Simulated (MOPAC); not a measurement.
# C5H12O2 (1,5-pentanediol): PM6-D3

What is the vertical ionisation energy of C5H12O2 (1,5-pentanediol) at PM6-D3? 

Program for the calculation: MOPAC 23.2.5.

7 further runs of the same task are left out: 7 set aside as unsound or not needed.

## Step 1: The system as given

C5H12O2 has 19 atoms, charge 0, and is taken as a singlet. As SMILES, `OCCCCCO`. The shape was relaxed beforehand at PM6-D3. This is one conformer, not always the lowest.

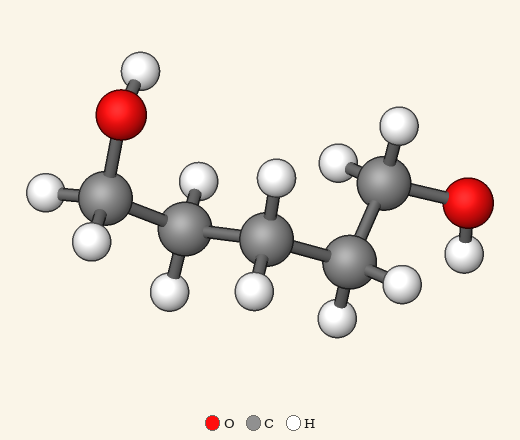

The structure, seen from a chosen angle (oxygen red, carbon grey, hydrogen white).

## Step 2: Vibrational wavenumbers at PM6-D3

run.mop reads:

```
PM6-D3 FORCE CHARGE=0 THERMO THREADS=1 AUX(PRECISION=6)
job C5H12O2

O 0.384385 1 1.848303 1 -2.858229 1
C 0.487176 1 1.283860 1 -1.542199 1
C -0.110857 1 -0.125059 1 -1.512750 1
C 0.154006 1 -0.835041 1 -0.183603 1
C -0.687879 1 -0.272217 1 0.967931 1
C -0.303817 1 -0.922412 1 2.299435 1
O 1.076272 1 -0.694878 1 2.624065 1
H -0.546888 1 1.893156 1 -3.143911 1
H 1.580144 1 1.279294 1 -1.366960 1
H -0.000198 1 1.962546 1 -0.820820 1
H 0.326689 1 -0.714115 1 -2.345858 1
H -1.196564 1 -0.084909 1 -1.720136 1
H 1.230352 1 -0.772269 1 0.084336 1
H -0.051604 1 -1.918367 1 -0.298061 1
H -1.764874 1 -0.435641 1 0.769988 1
H -0.559176 1 0.825063 1 1.033579 1
H -0.927610 1 -0.548206 1 3.131441 1
H -0.360213 1 -2.027471 1 2.263269 1
H 1.284514 1 0.258051 1 2.595002 1
```

On the command line:

```bash
mopac run.mop
```

run.out, shortened:

```text
MOPAC v23.2.5
PM6-D3 CALCULATION RESULTS
[...]
           Empirical Formula: C5 H12 O2  =    19 atoms
      MOLECULAR POINT GROUP   :   C1
[...]
 DIPOLE           X         Y         Z       TOTAL
 POINT-CHG.     0.844     1.049    -2.471     2.814
 HYBRID        -0.468    -0.212    -0.318     0.604
 SUM            0.376     0.837    -2.789     2.936
          GRADIENT NORM =   0.04153
[...]
          ZERO POINT ENERGY      96.076 KCAL/MOL
[...]
 FREQUENCY            36.98         C  4 -- C  5         +13.1% (999.0%)      0.0%
[...]
 FREQUENCY            51.83         O  1 -- C  2         +29.9% (999.0%)      0.0%
[...]
 FREQUENCY          2723.86         C  6 -- H 18         +63.0% ( 78.4%)     98.1%
[...]
 FREQUENCY          2734.54         C  4 -- H 14         +36.6% ( 59.7%)     97.8%
[...]
 FREQUENCY          2745.78         C  3 -- H 12         +38.2% ( 60.8%)     96.9%
[...]
 FREQUENCY          2749.52         C  5 -- H 15         +24.8% ( 49.0%)     96.2%
[...]
   TEMP. (K)   PARTITION FUNCTION   H.O.F.    ENTHALPY  HEAT CAPACITY ENTROPY
                                   KCAL/MOL   CAL/MOLE    CAL/K/MOL  CAL/K/MOL
 298.00  VIB.     0.1327D+04                  4115.2311    26.2527    28.0993
         ROT.     0.3679D+06                   888.2803     2.9808    28.4480
         INT.     0.4883D+09                  5003.5114    29.2335    56.5472
         TRA.     0.1028D+28                  1480.4672     4.9680    39.8369
         TOT.                     -116.905    6483.9785    34.2016    96.3842
 200.00  VIB.     0.1271D+03                  1973.2218    17.8435    19.4941
         ROT.     0.2023D+06                   596.1613     2.9808    27.2593
[...]
           FORCE CONSTANT IN CARTESIAN COORDINATES (Millidynes/A)
    ATOM   CHEMICAL       X               Y               Z
   NUMBER   SYMBOL  FORCE CONSTANT  FORCE CONSTANT  FORCE CONSTANT
      1       O        6.212248        1.473720        2.968503
      2       C        6.862603        7.063202        6.669030
      3       C        7.485107        7.123488        6.515639
      4       C        7.479400        6.535926        6.933104
      5       C        7.336182        6.576300        7.155023
      6       C        7.026807        6.812869        6.733026
      7       O        1.574507        5.241376        3.873035
      8       H        1.531653        0.826408        2.210888
      9       H        0.995678        1.533022        3.008748
     10       H        1.160132        1.668099        2.637583
[...]
 * JOB ENDED NORMALLY *
[...]
```

Run time: 0.87 s. Hardware: 1 thread of Intel Xeon Platinum 8259CL at 2.50GHz (Skylake/Cascade Lake), shared host.

## Step 3: The doublet cation: the energy at PM6-D3

c5h12o2.mop reads:

```
PM6-D3 CHARGE=1 1SCF UHF DISP THREADS=1 AUX(PRECISION=6)
job C5H12O2

O 0.384385 1 1.848303 1 -2.858229 1
C 0.487176 1 1.283860 1 -1.542199 1
C -0.110857 1 -0.125059 1 -1.512750 1
C 0.154006 1 -0.835041 1 -0.183603 1
C -0.687879 1 -0.272217 1 0.967931 1
C -0.303817 1 -0.922412 1 2.299435 1
O 1.076272 1 -0.694878 1 2.624065 1
H -0.546888 1 1.893156 1 -3.143911 1
H 1.580144 1 1.279294 1 -1.366960 1
H -0.000198 1 1.962546 1 -0.820820 1
H 0.326689 1 -0.714115 1 -2.345858 1
H -1.196564 1 -0.084909 1 -1.720136 1
H 1.230352 1 -0.772269 1 0.084336 1
H -0.051604 1 -1.918367 1 -0.298061 1
H -1.764874 1 -0.435641 1 0.769988 1
H -0.559176 1 0.825063 1 1.033579 1
H -0.927610 1 -0.548206 1 3.131441 1
H -0.360213 1 -2.027471 1 2.263269 1
H 1.284514 1 0.258051 1 2.595002 1
```

On the command line:

```bash
mopac c5h12o2.mop
```

c5h12o2.out, shortened:

```text
MOPAC v23.2.5
PM6-D3 CALCULATION RESULTS
[...]
           Empirical Formula: C5 H12 O2  =    19 atoms
      MOLECULAR POINT GROUP   :   C1
[...]
     SCF FIELD WAS ACHIEVED
[...]
                              SUM =        114.45011 KCAL/MOL = FINAL HEAT OF FORMATION
          TOTAL ENERGY            =      -1349.38715 EV
          ELECTRONIC ENERGY       =      -5788.73061 EV
          CORE-CORE REPULSION     =       4439.34346 EV
          COSMO AREA              =        154.62 SQUARE ANGSTROMS
          COSMO VOLUME            =        146.82 CUBIC ANGSTROMS
          IONIZATION POTENTIAL    =         13.456606 EV
          ALPHA SOMO LUMO (EV)    =        -13.463 -5.425
          BETA  SOMO LUMO (EV)    =        -13.457 -9.557
          NO. OF ALPHA ELECTRONS  =         22
          NO. OF BETA  ELECTRONS  =         21
          MOLECULAR WEIGHT        =        104.1486         POINT GROUP:  C1
[...]
              NET ATOMIC CHARGES AND DIPOLE CONTRIBUTIONS
  ATOM NO.   TYPE          CHARGE      No. of ELECS.   s-Pop       p-Pop
    1          O           0.151068        5.8489     1.86077     3.98817
    2          C          -0.163899        4.1639     1.15027     3.01363
    3          C          -0.269985        4.2700     1.10705     3.16294
    4          C          -0.235799        4.2358     1.08856     3.14724
    5          C          -0.341611        4.3416     1.09875     3.24286
    6          C           0.010040        3.9900     1.09892     2.89104
    7          O          -0.528035        6.5280     1.82135     4.70668
    8          H           0.308925        0.6911     0.69108
    9          H           0.222526        0.7775     0.77747
   10          H           0.244586        0.7554     0.75541
   11          H           0.182940        0.8171     0.81706
   12          H           0.170633        0.8294     0.82937
[...]
 DIPOLE           X         Y         Z       TOTAL
 POINT-CHG.    -2.110     5.323    -8.658    10.380
 HYBRID        -0.080     0.935    -0.649     1.141
 SUM           -2.190     6.258    -9.306    11.427
[...]
                    (S**2)  =    0.766173
[...]
 * JOB ENDED NORMALLY *
[...]
```

It took 0.08 s on 1 thread of Intel Xeon Platinum 8259CL at 2.50GHz (Skylake/Cascade Lake), shared host.

## Step 4: What came out

Level: PM6-D3.

| quantity | value |
| --- | --- |
| run 2, PM6-D3: heat of formation | -116.9 kcal/mol |
| run 2, PM6-D3: lowest harmonic wavenumber | 37 cm⁻¹ |
| run 2, PM6-D3: highest harmonic wavenumber | 2750 cm⁻¹ |
| run 2, PM6-D3: zero-point energy | 402.0 kJ/mol |
| doublet cation: total energy | -49.58906 Eh |
| doublet cation: HOMO energy (over α and β) | -13.46 eV |
| doublet cation: LUMO energy (over α and β) | -9.56 eV |
| doublet cation: dispersion energy | -19.86 kJ/mol |
| doublet cation: heat of formation | 114.5 kcal/mol |
| doublet cation: ⟨S²⟩ | 0.766 |
| vertical ionisation energy (to the doublet cation) | 10.032 eV |

In words: Removing an electron at fixed nuclei costs 10.03 eV (231 kcal/mol). All 51 modes (run 2, PM6-D3) are real, so the shape is a minimum at this level.
